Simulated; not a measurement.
**Molecular dynamics, with input and output: GeSiH$_{7}$O (part 1 of 3)**

GeSiH$_{7}$O, multiplicity 2, computed with UKS PBE/def2-SVP.

It belongs to a series of runs on one base structure; here: dynamics from the highest image of the converged band. Figures and captions count atoms from 1; the log counts them from 0 in places.

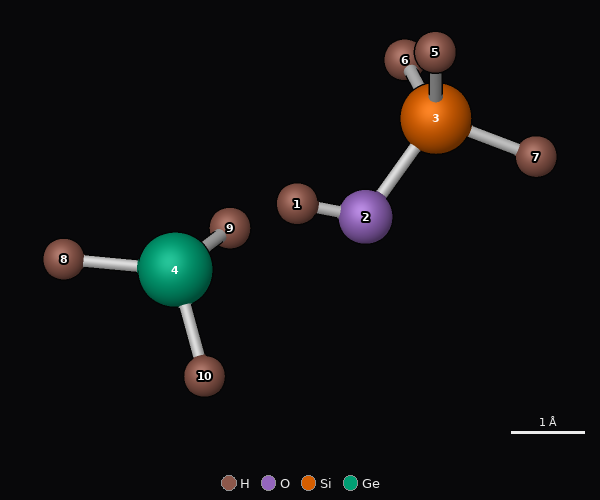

The structure as given in the input (ball-and-stick view, seen at a tilt; atoms are numbered from 1 in the order of the input). Sticks mark near contacts. Bond lengths as drawn: Ge–H 1.55 to 1.56 Å, H–O 0.98 Å, H–Si 1.50 to 1.51 Å and O–Si 1.69 Å.

### Input file
```yaml
crystal:
  periodic: [false, false, false]
  atoms:
    - { symbol: H, position_ang: [1.094441, 0.073325, 0.351384] }
    - { symbol: O, position_ang: [1.015394, 0.219958, -0.612217] }
    - { symbol: Si, position_ang: [0.435867, 1.736608, -1.075006] }
    - { symbol: Ge, position_ang: [-0.619094, -1.876767, 1.283517] }
    - { symbol: H, position_ang: [1.315665, 2.851007, -0.565218] }
    - { symbol: H, position_ang: [-0.966427, 1.9911, -0.581145] }
    - { symbol: H, position_ang: [0.447439, 1.734774, -2.572891] }
    - { symbol: H, position_ang: [-0.895385, -2.370746, 2.733578] }
    - { symbol: H, position_ang: [-1.924471, -1.392774, 0.596316] }
    - { symbol: H, position_ang: [0.096571, -2.966588, 0.44148] }
magnetization:
  spin_polarized: true
  initial_magnetization: 1
basis:
  gaussian: { orbitals: def2-SVP }
hamiltonian:
  xc: pbe
md:
  timestep: 0.5
  n_steps: 200
  ensemble: nve
  temperature: 100.0
  initial_velocities: maxwell_boltzmann
  seed: 8134
```

Machine: 4 threads of Arm Neoverse N1, 16 GiB of memory available, shared host.

Launched with:
```bash
dft run input.yaml --threads 4 --pin off --max-ram 5120MiB --backend cpu --events-out ev --progress --plain --runs-dir out
```

### The program's output
```
Engine: dft, aarch64-unknown-linux-gnu
Functional definition: PBE
  parameter kappa = 0.804
  parameter beta = 0.06672455060314922
  exchange = pbe_x(kappa = kappa, mu = beta*pi^2/3)
  correlation = pbe_c(beta = beta)
1096 factors; their error is unknown
mean field evaluation 1: about -66524.0235 eV, gradient 3.9e1 eV
mean field evaluation 2: about -66479.1821 eV, gradient 1.0e2 eV
mean field evaluation 4: about -66529.4093 eV, gradient 3.8e0 eV
mean field evaluation 8: about -66529.4605 eV, gradient 3.5e-1 eV
mean field evaluation 16: about -66529.3900 eV, gradient 1.2e-4 eV
mean field -66529.38997536 eV, -2444.9099863542 hartree, gradient 1.2e-5 eV, S^2 0.751417; 0 other end points of the search recorded, 0 dependent functions left out
the calculation of the forces begins
reference -66529.39001791 eV, -2444.9099879178 hartree; 31, 30 occupied and 68, 69 virtual orbitals, 1096 factors
md step     0: t =     0.00 fs  T =   100.0 K  F+E_penalty+E_count = -66529.38997536 eV  E_kin = 0.103408 eV  conserved = -66529.28656736 eV  (30 SCF iters)
these checks for a lower state are left out or cut short: starts, cluster_reference, orbital_swaps, neighbouring_geometries, increment
1096 factors; their error is unknown
mean field -66529.38802368 eV, -2444.9099146314 hartree, gradient 1.1e-5 eV, S^2 0.751428; 0 other end points of the search recorded, 0 dependent functions left out
the calculation of the forces begins
reference -66529.38806621 eV, -2444.9099161941 hartree; 31, 30 occupied and 68, 69 virtual orbitals, 1096 factors
md step     1: t =     0.50 fs  T =    98.1 K  F+E_penalty+E_count = -66529.38802368 eV  E_kin = 0.101490 eV  conserved = -66529.28653395 eV  (31 SCF iters)
[... from here on the SCF iterations and repeated set-up lines of each step are left out, up to the last step ...]
md step     2: t =     1.00 fs  T =    92.9 K  F+E_penalty+E_count = -66529.38252601 eV  E_kin = 0.096111 eV  conserved = -66529.28641479 eV  (31 SCF iters)
md step     3: t =     1.50 fs  T =    86.2 K  F+E_penalty+E_count = -66529.37535696 eV  E_kin = 0.089096 eV  conserved = -66529.28626131 eV  (31 SCF iters)
md step     4: t =     2.00 fs  T =    80.0 K  F+E_penalty+E_count = -66529.36889174 eV  E_kin = 0.082740 eV  conserved = -66529.28615217 eV  (26 SCF iters)
md step     5: t =     2.50 fs  T =    76.1 K  F+E_penalty+E_count = -66529.36481025 eV  E_kin = 0.078666 eV  conserved = -66529.28614414 eV  (25 SCF iters)
md step     6: t =     3.00 fs  T =    74.5 K  F+E_penalty+E_count = -66529.36324604 eV  E_kin = 0.077014 eV  conserved = -66529.28623215 eV  (26 SCF iters)
md step     7: t =     3.50 fs  T =    74.0 K  F+E_penalty+E_count = -66529.36285755 eV  E_kin = 0.076502 eV  conserved = -66529.28635518 eV  (31 SCF iters)
md step     8: t =     4.00 fs  T =    72.8 K  F+E_penalty+E_count = -66529.36174022 eV  E_kin = 0.075299 eV  conserved = -66529.28644118 eV  (30 SCF iters)
md step     9: t =     4.50 fs  T =    69.7 K  F+E_penalty+E_count = -66529.35852478 eV  E_kin = 0.072074 eV  conserved = -66529.28645067 eV  (30 SCF iters)
md step    10: t =     5.00 fs  T =    64.4 K  F+E_penalty+E_count = -66529.35300636 eV  E_kin = 0.066617 eV  conserved = -66529.28638915 eV  (30 SCF iters)
md step    11: t =     5.50 fs  T =    57.8 K  F+E_penalty+E_count = -66529.34609197 eV  E_kin = 0.059800 eV  conserved = -66529.28629177 eV  (30 SCF iters)
md step    12: t =     6.00 fs  T =    51.3 K  F+E_penalty+E_count = -66529.33927404 eV  E_kin = 0.053074 eV  conserved = -66529.28620031 eV  (25 SCF iters)
md step    13: t =     6.50 fs  T =    46.3 K  F+E_penalty+E_count = -66529.33397510 eV  E_kin = 0.047827 eV  conserved = -66529.28614770 eV  (25 SCF iters)
md step    14: t =     7.00 fs  T =    43.4 K  F+E_penalty+E_count = -66529.33102159 eV  E_kin = 0.044871 eV  conserved = -66529.28615023 eV  (25 SCF iters)
md step    15: t =     7.50 fs  T =    42.7 K  F+E_penalty+E_count = -66529.33037303 eV  E_kin = 0.044166 eV  conserved = -66529.28620687 eV  (25 SCF iters)
md step    16: t =     8.00 fs  T =    43.4 K  F+E_penalty+E_count = -66529.33113796 eV  E_kin = 0.044838 eV  conserved = -66529.28630001 eV  (25 SCF iters)
md step    17: t =     8.50 fs  T =    44.0 K  F+E_penalty+E_count = -66529.33186787 eV  E_kin = 0.045472 eV  conserved = -66529.28639543 eV  (30 SCF iters)
md step    18: t =     9.00 fs  T =    43.2 K  F+E_penalty+E_count = -66529.33109480 eV  E_kin = 0.044642 eV  conserved = -66529.28645235 eV  (30 SCF iters)
md step    19: t =     9.50 fs  T =    40.2 K  F+E_penalty+E_count = -66529.32798103 eV  E_kin = 0.041546 eV  conserved = -66529.28643541 eV  (30 SCF iters)
md step    20: t =    10.00 fs  T =    35.3 K  F+E_penalty+E_count = -66529.32284943 eV  E_kin = 0.036512 eV  conserved = -66529.28633756 eV  (30 SCF iters)
md step    21: t =    10.50 fs  T =    30.0 K  F+E_penalty+E_count = -66529.31726338 eV  E_kin = 0.031069 eV  conserved = -66529.28619413 eV  (30 SCF iters)
md step    22: t =    11.00 fs  T =    26.5 K  F+E_penalty+E_count = -66529.31345088 eV  E_kin = 0.027375 eV  conserved = -66529.28607633 eV  (25 SCF iters)
md step    23: t =    11.50 fs  T =    26.3 K  F+E_penalty+E_count = -66529.31322696 eV  E_kin = 0.027178 eV  conserved = -66529.28604847 eV  (24 SCF iters)
md step    24: t =    12.00 fs  T =    29.9 K  F+E_penalty+E_count = -66529.31702044 eV  E_kin = 0.030895 eV  conserved = -66529.28612578 eV  (25 SCF iters)
md step    25: t =    12.50 fs  T =    36.1 K  F+E_penalty+E_count = -66529.32364443 eV  E_kin = 0.037381 eV  conserved = -66529.28626313 eV  (25 SCF iters)
md step    26: t =    13.00 fs  T =    43.1 K  F+E_penalty+E_count = -66529.33097090 eV  E_kin = 0.044583 eV  conserved = -66529.28638792 eV  (25 SCF iters)
md step    27: t =    13.50 fs  T =    48.9 K  F+E_penalty+E_count = -66529.33703128 eV  E_kin = 0.050585 eV  conserved = -66529.28644622 eV  (30 SCF iters)
md step    28: t =    14.00 fs  T =    52.6 K  F+E_penalty+E_count = -66529.34085843 eV  E_kin = 0.054432 eV  conserved = -66529.28642662 eV  (30 SCF iters)
md step    29: t =    14.50 fs  T =    54.5 K  F+E_penalty+E_count = -66529.34269414 eV  E_kin = 0.056340 eV  conserved = -66529.28635410 eV  (30 SCF iters)
md step    30: t =    15.00 fs  T =    55.5 K  F+E_penalty+E_count = -66529.34363133 eV  E_kin = 0.057364 eV  conserved = -66529.28626756 eV  (26 SCF iters)
md step    31: t =    15.50 fs  T =    56.9 K  F+E_penalty+E_count = -66529.34500368 eV  E_kin = 0.058800 eV  conserved = -66529.28620386 eV  (26 SCF iters)
md step    32: t =    16.00 fs  T =    59.6 K  F+E_penalty+E_count = -66529.34780469 eV  E_kin = 0.061619 eV  conserved = -66529.28618591 eV  (26 SCF iters)
md step    33: t =    16.50 fs  T =    63.9 K  F+E_penalty+E_count = -66529.35231184 eV  E_kin = 0.066091 eV  conserved = -66529.28622132 eV  (26 SCF iters)
md step    34: t =    17.00 fs  T =    69.3 K  F+E_penalty+E_count = -66529.35796897 eV  E_kin = 0.071669 eV  conserved = -66529.28630009 eV  (26 SCF iters)
md step    35: t =    17.50 fs  T =    74.6 K  F+E_penalty+E_count = -66529.36354435 eV  E_kin = 0.077147 eV  conserved = -66529.28639721 eV  (31 SCF iters)
md step    36: t =    18.00 fs  T =    78.4 K  F+E_penalty+E_count = -66529.36753902 eV  E_kin = 0.081064 eV  conserved = -66529.28647518 eV  (31 SCF iters)
md step    37: t =    18.50 fs  T =    79.6 K  F+E_penalty+E_count = -66529.36877948 eV  E_kin = 0.082284 eV  conserved = -66529.28649527 eV  (31 SCF iters)
md step    38: t =    19.00 fs  T =    77.9 K  F+E_penalty+E_count = -66529.36701470 eV  E_kin = 0.080579 eV  conserved = -66529.28643582 eV  (31 SCF iters)
md step    39: t =    19.50 fs  T =    74.4 K  F+E_penalty+E_count = -66529.36322574 eV  E_kin = 0.076913 eV  conserved = -66529.28631242 eV  (31 SCF iters)
md step    40: t =    20.00 fs  T =    70.8 K  F+E_penalty+E_count = -66529.35935445 eV  E_kin = 0.073172 eV  conserved = -66529.28618215 eV  (26 SCF iters)
md step    41: t =    20.50 fs  T =    68.9 K  F+E_penalty+E_count = -66529.35741603 eV  E_kin = 0.071299 eV  conserved = -66529.28611700 eV  (25 SCF iters)
md step    42: t =    21.00 fs  T =    69.9 K  F+E_penalty+E_count = -66529.35840969 eV  E_kin = 0.072253 eV  conserved = -66529.28615711 eV  (25 SCF iters)
md step    43: t =    21.50 fs  T =    73.0 K  F+E_penalty+E_count = -66529.36171821 eV  E_kin = 0.075437 eV  conserved = -66529.28628123 eV  (29 SCF iters)
md step    44: t =    22.00 fs  T =    76.4 K  F+E_penalty+E_count = -66529.36542750 eV  E_kin = 0.079006 eV  conserved = -66529.28642129 eV  (26 SCF iters)
md step    45: t =    22.50 fs  T =    78.2 K  F+E_penalty+E_count = -66529.36735147 eV  E_kin = 0.080843 eV  conserved = -66529.28650844 eV  (30 SCF iters)
md step    46: t =    23.00 fs  T =    77.0 K  F+E_penalty+E_count = -66529.36609047 eV  E_kin = 0.079580 eV  conserved = -66529.28651091 eV  (30 SCF iters)
md step    47: t =    23.50 fs  T =    72.6 K  F+E_penalty+E_count = -66529.36155086 eV  E_kin = 0.075112 eV  conserved = -66529.28643876 eV  (30 SCF iters)
md step    48: t =    24.00 fs  T =    66.2 K  F+E_penalty+E_count = -66529.35480754 eV  E_kin = 0.068478 eV  conserved = -66529.28632986 eV  (31 SCF iters)
md step    49: t =    24.50 fs  T =    59.3 K  F+E_penalty+E_count = -66529.34753555 eV  E_kin = 0.061309 eV  conserved = -66529.28622646 eV  (26 SCF iters)
md step    50: t =    25.00 fs  T =    53.4 K  F+E_penalty+E_count = -66529.34134538 eV  E_kin = 0.055183 eV  conserved = -66529.28616229 eV  (26 SCF iters)
md step    51: t =    25.50 fs  T =    49.4 K  F+E_penalty+E_count = -66529.33724947 eV  E_kin = 0.051096 eV  conserved = -66529.28615385 eV  (26 SCF iters)
md step    52: t =    26.00 fs  T =    47.6 K  F+E_penalty+E_count = -66529.33538179 eV  E_kin = 0.049180 eV  conserved = -66529.28620142 eV  (26 SCF iters)
md step    53: t =    26.50 fs  T =    47.1 K  F+E_penalty+E_count = -66529.33499973 eV  E_kin = 0.048713 eV  conserved = -66529.28628719 eV  (26 SCF iters)
md step    54: t =    27.00 fs  T =    46.8 K  F+E_penalty+E_count = -66529.33477890 eV  E_kin = 0.048402 eV  conserved = -66529.28637700 eV  (26 SCF iters)
md step    55: t =    27.50 fs  T =    45.4 K  F+E_penalty+E_count = -66529.33336053 eV  E_kin = 0.046933 eV  conserved = -66529.28642792 eV  (30 SCF iters)
md step    56: t =    28.00 fs  T =    42.2 K  F+E_penalty+E_count = -66529.33001745 eV  E_kin = 0.043612 eV  conserved = -66529.28640578 eV  (30 SCF iters)
md step    57: t =    28.50 fs  T =    37.6 K  F+E_penalty+E_count = -66529.32516420 eV  E_kin = 0.038856 eV  conserved = -66529.28630778 eV  (30 SCF iters)
md step    58: t =    29.00 fs  T =    33.1 K  F+E_penalty+E_count = -66529.32036683 eV  E_kin = 0.034190 eV  conserved = -66529.28617660 eV  (25 SCF iters)
md step    59: t =    29.50 fs  T =    30.5 K  F+E_penalty+E_count = -66529.31766491 eV  E_kin = 0.031579 eV  conserved = -66529.28608550 eV  (24 SCF iters)
md step    60: t =    30.00 fs  T =    31.3 K  F+E_penalty+E_count = -66529.31845568 eV  E_kin = 0.032362 eV  conserved = -66529.28609320 eV  (24 SCF iters)
md step    61: t =    30.50 fs  T =    35.2 K  F+E_penalty+E_count = -66529.32261483 eV  E_kin = 0.036414 eV  conserved = -66529.28620085 eV  (24 SCF iters)
md step    62: t =    31.00 fs  T =    40.7 K  F+E_penalty+E_count = -66529.32848125 eV  E_kin = 0.042131 eV  conserved = -66529.28634993 eV  (25 SCF iters)
md step    63: t =    31.50 fs  T =    45.7 K  F+E_penalty+E_count = -66529.33373330 eV  E_kin = 0.047270 eV  conserved = -66529.28646356 eV  (29 SCF iters)
md step    64: t =    32.00 fs  T =    48.4 K  F+E_penalty+E_count = -66529.33655692 eV  E_kin = 0.050062 eV  conserved = -66529.28649489 eV  (29 SCF iters)
md step    65: t =    32.50 fs  T =    48.3 K  F+E_penalty+E_count = -66529.33639980 eV  E_kin = 0.049958 eV  conserved = -66529.28644209 eV  (29 SCF iters)
md step    66: t =    33.00 fs  T =    46.1 K  F+E_penalty+E_count = -66529.33402559 eV  E_kin = 0.047687 eV  conserved = -66529.28633831 eV  (29 SCF iters)
md step    67: t =    33.50 fs  T =    43.3 K  F+E_penalty+E_count = -66529.33101805 eV  E_kin = 0.044789 eV  conserved = -66529.28622886 eV  (26 SCF iters)
md step    68: t =    34.00 fs  T =    41.5 K  F+E_penalty+E_count = -66529.32908003 eV  E_kin = 0.042928 eV  conserved = -66529.28615197 eV  (25 SCF iters)
md step    69: t =    34.50 fs  T =    41.9 K  F+E_penalty+E_count = -66529.32941829 eV  E_kin = 0.043287 eV  conserved = -66529.28613105 eV  (25 SCF iters)
md step    70: t =    35.00 fs  T =    44.7 K  F+E_penalty+E_count = -66529.33236381 eV  E_kin = 0.046193 eV  conserved = -66529.28617127 eV  (25 SCF iters)
md step    71: t =    35.50 fs  T =    49.3 K  F+E_penalty+E_count = -66529.33728576 eV  E_kin = 0.051026 eV  conserved = -66529.28625970 eV  (26 SCF iters)
md step    72: t =    36.00 fs  T =    54.6 K  F+E_penalty+E_count = -66529.34280685 eV  E_kin = 0.056441 eV  conserved = -66529.28636553 eV  (26 SCF iters)
md step    73: t =    36.50 fs  T =    58.8 K  F+E_penalty+E_count = -66529.34729750 eV  E_kin = 0.060851 eV  conserved = -66529.28644653 eV  (29 SCF iters)
md step    74: t =    37.00 fs  T =    61.0 K  F+E_penalty+E_count = -66529.34954211 eV  E_kin = 0.063079 eV  conserved = -66529.28646275 eV  (30 SCF iters)
md step    75: t =    37.50 fs  T =    60.9 K  F+E_penalty+E_count = -66529.34934585 eV  E_kin = 0.062947 eV  conserved = -66529.28639880 eV  (30 SCF iters)
md step    76: t =    38.00 fs  T =    59.4 K  F+E_penalty+E_count = -66529.34774256 eV  E_kin = 0.061460 eV  conserved = -66529.28628234 eV  (30 SCF iters)
md step    77: t =    38.50 fs  T =    58.4 K  F+E_penalty+E_count = -66529.34654523 eV  E_kin = 0.060366 eV  conserved = -66529.28617925 eV  (26 SCF iters)
md step    78: t =    39.00 fs  T =    59.2 K  F+E_penalty+E_count = -66529.34734011 eV  E_kin = 0.061185 eV  conserved = -66529.28615467 eV  (25 SCF iters)
md step    79: t =    39.50 fs  T =    62.1 K  F+E_penalty+E_count = -66529.35049698 eV  E_kin = 0.064268 eV  conserved = -66529.28622908 eV  (26 SCF iters)
md step    80: t =    40.00 fs  T =    66.3 K  F+E_penalty+E_count = -66529.35487048 eV  E_kin = 0.068510 eV  conserved = -66529.28636034 eV  (26 SCF iters)
md step    81: t =    40.50 fs  T =    69.6 K  F+E_penalty+E_count = -66529.35842802 eV  E_kin = 0.071953 eV  conserved = -66529.28647548 eV  (30 SCF iters)
md step    82: t =    41.00 fs  T =    70.4 K  F+E_penalty+E_count = -66529.35935772 eV  E_kin = 0.072840 eV  conserved = -66529.28651785 eV  (30 SCF iters)
md step    83: t =    41.50 fs  T =    68.2 K  F+E_penalty+E_count = -66529.35694925 eV  E_kin = 0.070475 eV  conserved = -66529.28647445 eV  (30 SCF iters)
md step    84: t =    42.00 fs  T =    63.3 K  F+E_penalty+E_count = -66529.35182192 eV  E_kin = 0.065451 eV  conserved = -66529.28637138 eV  (30 SCF iters)
md step    85: t =    42.50 fs  T =    57.3 K  F+E_penalty+E_count = -66529.34554418 eV  E_kin = 0.059292 eV  conserved = -66529.28625217 eV  (26 SCF iters)
md step    86: t =    43.00 fs  T =    52.0 K  F+E_penalty+E_count = -66529.33995931 eV  E_kin = 0.053800 eV  conserved = -66529.28615908 eV  (26 SCF iters)
md step    87: t =    43.50 fs  T =    48.7 K  F+E_penalty+E_count = -66529.33652596 eV  E_kin = 0.050407 eV  conserved = -66529.28611929 eV  (30 SCF iters)
md step    88: t =    44.00 fs  T =    48.1 K  F+E_penalty+E_count = -66529.33587162 eV  E_kin = 0.049729 eV  conserved = -66529.28614276 eV  (24 SCF iters)
md step    89: t =    44.50 fs  T =    49.7 K  F+E_penalty+E_count = -66529.33762830 eV  E_kin = 0.051407 eV  conserved = -66529.28622110 eV  (25 SCF iters)
md step    90: t =    45.00 fs  T =    52.5 K  F+E_penalty+E_count = -66529.34057082 eV  E_kin = 0.054242 eV  conserved = -66529.28632838 eV  (26 SCF iters)
md step    91: t =    45.50 fs  T =    54.7 K  F+E_penalty+E_count = -66529.34304028 eV  E_kin = 0.056615 eV  conserved = -66529.28642486 eV  (30 SCF iters)
md step    92: t =    46.00 fs  T =    55.2 K  F+E_penalty+E_count = -66529.34357814 eV  E_kin = 0.057111 eV  conserved = -66529.28646680 eV  (30 SCF iters)
md step    93: t =    46.50 fs  T =    53.3 K  F+E_penalty+E_count = -66529.34159081 eV  E_kin = 0.055163 eV  conserved = -66529.28642830 eV  (30 SCF iters)
md step    94: t =    47.00 fs  T =    49.7 K  F+E_penalty+E_count = -66529.33773077 eV  E_kin = 0.051411 eV  conserved = -66529.28632019 eV  (30 SCF iters)
md step    95: t =    47.50 fs  T =    45.9 K  F+E_penalty+E_count = -66529.33369494 eV  E_kin = 0.047497 eV  conserved = -66529.28619767 eV  (26 SCF iters)
md step    96: t =    48.00 fs  T =    43.8 K  F+E_penalty+E_count = -66529.33137778 eV  E_kin = 0.045247 eV  conserved = -66529.28613122 eV  (26 SCF iters)
md step    97: t =    48.50 fs  T =    44.1 K  F+E_penalty+E_count = -66529.33179542 eV  E_kin = 0.045633 eV  conserved = -66529.28616290 eV  (26 SCF iters)
md step    98: t =    49.00 fs  T =    46.6 K  F+E_penalty+E_count = -66529.33446197 eV  E_kin = 0.048188 eV  conserved = -66529.28627391 eV  (26 SCF iters)
md step    99: t =    49.50 fs  T =    49.6 K  F+E_penalty+E_count = -66529.33767142 eV  E_kin = 0.051273 eV  conserved = -66529.28639853 eV  (26 SCF iters)
md step   100: t =    50.00 fs  T =    51.3 K  F+E_penalty+E_count = -66529.33948360 eV  E_kin = 0.053013 eV  conserved = -66529.28647014 eV  (30 SCF iters)
md step   101: t =    50.50 fs  T =    50.6 K  F+E_penalty+E_count = -66529.33874762 eV  E_kin = 0.052289 eV  conserved = -66529.28645826 eV  (30 SCF iters)
md step   102: t =    51.00 fs  T =    47.6 K  F+E_penalty+E_count = -66529.33559248 eV  E_kin = 0.049216 eV  conserved = -66529.28637608 eV  (30 SCF iters)
md step   103: t =    51.50 fs  T =    43.5 K  F+E_penalty+E_count = -66529.33125360 eV  E_kin = 0.044991 eV  conserved = -66529.28626306 eV  (26 SCF iters)
md step   104: t =    52.00 fs  T =    40.0 K  F+E_penalty+E_count = -66529.32747456 eV  E_kin = 0.041312 eV  conserved = -66529.28616293 eV  (26 SCF iters)
md step   105: t =    52.50 fs  T =    38.4 K  F+E_penalty+E_count = -66529.32581811 eV  E_kin = 0.039709 eV  conserved = -66529.28610934 eV  (25 SCF iters)
```

Run time: the PBE/def2-SVP dynamics run behind this (10 atoms in its input) needed 7.2 min of wall time on 4 threads of Arm Neoverse N1. The machine was shared, so the time is rough. The program was a development build.
